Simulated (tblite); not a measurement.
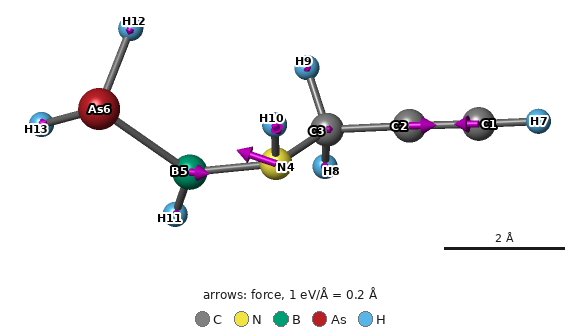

Starting geometry of C₃H₇AsBN with the computed forces as purple arrows. A ball-and-stick model, seen from a free direction.

Level of theory: GFN2-xTB geometry optimisation, gas phase (tblite). 

Is this structure relaxed? If not, where do the atoms go?

Answer. It isn't relaxed: the largest force vector, on N4, is 3.56 eV/Å. The final displacements have little in common with the starting forces (cosine between the two patterns 0.20). The largest move after the best rigid fit is that of H10, 1.29 Å. Largest moves by element: H 1.29 Å, N 1.04 Å, As 0.62 Å, C 0.51 Å, B 0.19 Å. Some distances before and after: N4–B5 1.529 → 1.377 Å, As6–H13 1.554 → 1.505 Å, As6–H12 1.559 → 1.512 Å, N4–H10 1.048 → 1.013 Å. Bond angles that change, for instance: C3–N4–B5 110.9° → 127.6°, B5–N4–H10 106.9° → 120.9°, H12–As6–H13 93.7° → 89.4°. Among other motions, groups turn about B5–As6 by about 50°. After 103 geometry steps the energy has fallen by 1.040 eV. The run took 1.5 s on 1 thread of Intel(R) Xeon(R) Processor @ 2.50GHz (shared host).
